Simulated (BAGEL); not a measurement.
# One shape, several levels: doublet C2H8BN+

Wanted: a comparison of 3 runs (ROHF/6-31G*, UHF/6-31G*, ROHF/cc-pVDZ) of doublet C2H8BN+. 

Program for the calculation: BAGEL 1.2.2.

### 1 The structure to begin with

C2H8BN+: 12 atoms, total charge +1, spin state doublet. As SMILES of the parent species, `BN(C)C`. The coordinates come from a PBE0-D4/def2-TZVP relaxation. That shape belongs to the parent species and isn't relaxed for this state.

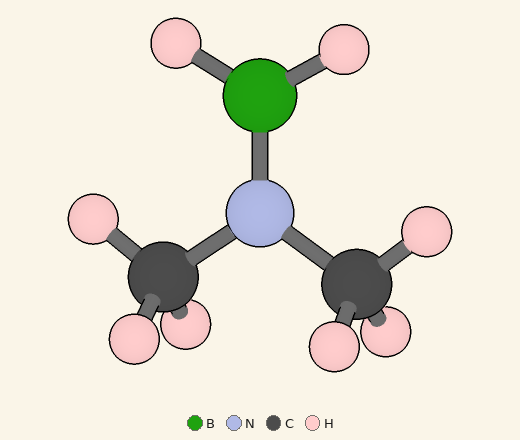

The structure, seen from a chosen angle (boron green, nitrogen light blue, carbon dark grey, hydrogen pink).

### 2 The energy at ROHF/6-31G(d) (density fitting with cc-pvqz-jkfit, spherical functions) (run 1)

calc.json reads:

```json
{ "bagel" : [

{
  "title" : "molecule",
  "basis" : "6-31gs.json",
  "df_basis" : "cc-pvqz-jkfit",
  "angstrom" : true,
  "geometry" : [
    { "atom" : "B", "xyz" : [      -0.114400,       1.570600,       0.019700 ] },
    { "atom" : "N", "xyz" : [      -0.008500,       0.190000,       0.004900 ] },
    { "atom" : "C", "xyz" : [      -0.578000,      -0.663300,       1.022900 ] },
    { "atom" : "C", "xyz" : [       0.682700,      -0.544600,      -1.030100 ] },
    { "atom" : "H", "xyz" : [       0.389000,       2.200100,      -0.866100 ] },
    { "atom" : "H", "xyz" : [      -0.706400,       2.097000,       0.918000 ] },
    { "atom" : "H", "xyz" : [      -1.301000,      -1.362400,       0.586800 ] },
    { "atom" : "H", "xyz" : [      -1.083500,      -0.057600,       1.772800 ] },
    { "atom" : "H", "xyz" : [       0.201000,      -1.257500,       1.514800 ] },
    { "atom" : "H", "xyz" : [       0.002400,      -1.239300,      -1.536500 ] },
    { "atom" : "H", "xyz" : [       1.089600,       0.147000,      -1.765500 ] },
    { "atom" : "H", "xyz" : [       1.504000,      -1.135200,      -0.607700 ] }
  ]
},

{ "title" : "rohf", "charge" : 1, "nopen" : 1 },

{ "title" : "print", "file" : "orbitals.molden", "orbitals" : true }

]}
```

The basis set 6-31G* is read from a file made from the Basis Set Exchange's data (not shown).

The run is started by

```console
$ BAGEL_NUM_THREADS=1 BAGEL calc.json > calc.out
```

Output:

```text
* using 1 threads per process

  ===============================================================
  ===============================================================

  *** Geometry ***

  { "atom" : "B", "xyz" : [     -0.216185,      2.968004,      0.037228 ] },
  { "atom" : "N", "xyz" : [     -0.016063,      0.359048,      0.009260 ] },
  { "atom" : "C", "xyz" : [     -1.092262,     -1.253455,      1.933001 ] },
[... 8 lines of this table left out ...]
  { "atom" : "H", "xyz" : [      2.842148,     -2.145217,     -1.148387 ] },

  Number of auxiliary basis functions:      832

  Since a DF basis is specified, we compute 2- and 3-index integrals:
    o Being stored without compression. Storage requirement is 0.035 GB

  Number of basis functions:       72
  Number of electrons      :       32

    * METHOD: MOLECULE                             1.04

  *** Open-shell HF ***

  === Nuclear Repulsion ===
   121.9334609583

      * DIIS with orbital gradients will be used.

  === ROHF iteration (6-31gs.json) ===
      0       -159.11315942          0.02783107           0.21
      1       -159.20936942          0.01109247           0.20
      2       -159.22577189          0.00553146           0.20
[... 11 lines of this table left out ...]
     14       -159.23393716          0.00000001           0.20
    * SCF iteration converged.

    * S^2 (ROHF) is 0.7500

    * Permanent dipole moment:
           (   -0.027511,     0.359861,     0.003922) a.u.

    * METHOD: ROHF                                 3.38

    * METHOD: PRINT                                0.01

  ===============================================================
```

Run time: 4.8 s. Hardware: 1 thread of Intel Xeon Platinum 8259CL at 2.50GHz (Skylake/Cascade Lake), shared host; peak memory 0.14 GiB.

### 3 The energy at UHF/6-31G(d) (density fitting with cc-pvqz-jkfit, spherical functions) (run 2)

calc.json reads:

```json
{ "bagel": [

{
  "title": "molecule",
  "basis": "6-31gs.json",
  "df_basis": "cc-pvqz-jkfit",
  "angstrom": true,
  "geometry": [
    { "atom": "B", "xyz": [      -0.114400,       1.570600,       0.019700 ] },
    { "atom": "N", "xyz": [      -0.008500,       0.190000,       0.004900 ] },
    { "atom": "C", "xyz": [      -0.578000,      -0.663300,       1.022900 ] },
    { "atom": "C", "xyz": [       0.682700,      -0.544600,      -1.030100 ] },
    { "atom": "H", "xyz": [       0.389000,       2.200100,      -0.866100 ] },
    { "atom": "H", "xyz": [      -0.706400,       2.097000,       0.918000 ] },
    { "atom": "H", "xyz": [      -1.301000,      -1.362400,       0.586800 ] },
    { "atom": "H", "xyz": [      -1.083500,      -0.057600,       1.772800 ] },
    { "atom": "H", "xyz": [       0.201000,      -1.257500,       1.514800 ] },
    { "atom": "H", "xyz": [       0.002400,      -1.239300,      -1.536500 ] },
    { "atom": "H", "xyz": [       1.089600,       0.147000,      -1.765500 ] },
    { "atom": "H", "xyz": [       1.504000,      -1.135200,      -0.607700 ] }
  ]
},

{ "title": "uhf", "charge": 1, "nopen": 1 },

{ "title": "print", "file": "orbitals.molden", "orbitals": true }

]}
```

The basis set 6-31G* is read from a file made from the Basis Set Exchange's data (not shown).

The run is started by

```console
$ BAGEL_NUM_THREADS=1 BAGEL calc.json > calc.out
```

Output:

```text
* using 1 threads per process

  ===============================================================
  ===============================================================

  *** Geometry ***

  { "atom" : "B", "xyz" : [     -0.216185,      2.968004,      0.037228 ] },
  { "atom" : "N", "xyz" : [     -0.016063,      0.359048,      0.009260 ] },
  { "atom" : "C", "xyz" : [     -1.092262,     -1.253455,      1.933001 ] },
[... 8 lines of this table left out ...]
  { "atom" : "H", "xyz" : [      2.842148,     -2.145217,     -1.148387 ] },

  Number of auxiliary basis functions:      832

  Since a DF basis is specified, we compute 2- and 3-index integrals:
    o Being stored without compression. Storage requirement is 0.035 GB

  Number of basis functions:       72
  Number of electrons      :       32

    * METHOD: MOLECULE                             1.03

  *** Open-shell HF ***

  === Nuclear Repulsion ===
   121.9334609583

      * DIIS with orbital gradients will be used.

  === UHF iteration (6-31gs.json) ===
      0       -159.11315942          0.02783107           0.26
      1       -159.21446708          0.01083284           0.32
      2       -159.23132631          0.00527280           0.32
[... 13 lines of this table left out ...]
     16       -159.23906805          0.00000000           0.20
    * SCF iteration converged.

    * S^2 (UHF) is 0.7621

    * Permanent dipole moment:
           (   -0.027417,     0.358647,     0.003912) a.u.

    * METHOD: UHF                                  4.21

    * METHOD: PRINT                                0.01

  ===============================================================
```

Wall time 5.7 s (1 thread of Intel Xeon Platinum 8259CL at 2.50GHz (Skylake/Cascade Lake), shared host); peak memory 0.14 GiB.

### 4 A single-point energy at ROHF/cc-pVDZ (density fitting with cc-pvqz-jkfit) (run 3)

calc.json reads:

```json
{ "bagel" : [

{
  "title" : "molecule",
  "basis" : "cc-pvdz.json",
  "df_basis" : "cc-pvqz-jkfit",
  "angstrom" : true,
  "geometry" : [
    { "atom" : "B", "xyz" : [   -0.114400,    1.570600,    0.019700 ] },
    { "atom" : "N", "xyz" : [   -0.008500,    0.190000,    0.004900 ] },
    { "atom" : "C", "xyz" : [   -0.578000,   -0.663300,    1.022900 ] },
    { "atom" : "C", "xyz" : [    0.682700,   -0.544600,   -1.030100 ] },
    { "atom" : "H", "xyz" : [    0.389000,    2.200100,   -0.866100 ] },
    { "atom" : "H", "xyz" : [   -0.706400,    2.097000,    0.918000 ] },
    { "atom" : "H", "xyz" : [   -1.301000,   -1.362400,    0.586800 ] },
    { "atom" : "H", "xyz" : [   -1.083500,   -0.057600,    1.772800 ] },
    { "atom" : "H", "xyz" : [    0.201000,   -1.257500,    1.514800 ] },
    { "atom" : "H", "xyz" : [    0.002400,   -1.239300,   -1.536500 ] },
    { "atom" : "H", "xyz" : [    1.089600,    0.147000,   -1.765500 ] },
    { "atom" : "H", "xyz" : [    1.504000,   -1.135200,   -0.607700 ] }
  ]
},
{
  "title" : "rohf",
  "charge" : 1,
  "nopen" : 1
},
{
  "title" : "print",
  "file" : "orbitals.molden",
  "orbitals" : true
}

]}
```

The basis set cc-pVDZ is read from a file made from the Basis Set Exchange's data (not shown).

The run is started by

```console
$ BAGEL_NUM_THREADS=1 BAGEL calc.json > calc.out
```

Output:

```text
* using 1 threads per process

  ===============================================================
  ===============================================================

  *** Geometry ***

  { "atom" : "B", "xyz" : [     -0.216185,      2.968004,      0.037228 ] },
  { "atom" : "N", "xyz" : [     -0.016063,      0.359048,      0.009260 ] },
  { "atom" : "C", "xyz" : [     -1.092262,     -1.253455,      1.933001 ] },
[... 8 lines of this table left out ...]
  { "atom" : "H", "xyz" : [      2.842148,     -2.145217,     -1.148387 ] },

  Number of auxiliary basis functions:      832

  Since a DF basis is specified, we compute 2- and 3-index integrals:
    o Being stored without compression. Storage requirement is 0.061 GB

  Number of basis functions:       96
  Number of electrons      :       32

    * METHOD: MOLECULE                             1.16

  *** Open-shell HF ***

  === Nuclear Repulsion ===
   121.9334609583

      * DIIS with orbital gradients will be used.

  === ROHF iteration (cc-pvdz.json) ===
      0       -159.10320891          0.02042907           0.31
      1       -159.22134335          0.00836801           0.29
      2       -159.23858563          0.00375575           0.30
[... 11 lines of this table left out ...]
     14       -159.24650718          0.00000001           0.31
    * SCF iteration converged.

    * S^2 (ROHF) is 0.7500

    * Permanent dipole moment:
           (   -0.028350,     0.370605,     0.004029) a.u.

    * METHOD: ROHF                                 4.94

    * METHOD: PRINT                                0.02

  ===============================================================
```

Wall time 6.6 s (1 thread of Intel Xeon Platinum 8259CL at 2.50GHz (Skylake/Cascade Lake), shared host); peak memory 0.19 GiB.

### 5 Overview of the runs

| run | level | energy (Eh) | ⟨S²⟩ | wall time |
| --- | --- | --- | --- | --- |
| 1 | ROHF/6-31G* (density fitting with cc-pvqz-jkfit, spherical functions) | -159.233937 | 0.750 | 4.8 s |
| 2 | UHF/6-31G* (density fitting with cc-pvqz-jkfit, spherical functions) | -159.239068 | 0.762 | 5.7 s |
| 3 | ROHF/cc-pVDZ (density fitting with cc-pvqz-jkfit) | -159.246507 | 0.750 | 6.6 s |

### 6 Summary of results

```
           quantity          value
run 3: total energy  -159.24651 Eh
        run 3: ⟨S²⟩          0.750
```

In words: Over the runs the total energy spans 0.342 eV. All runs together took 17 s, the longest 6.6 s.
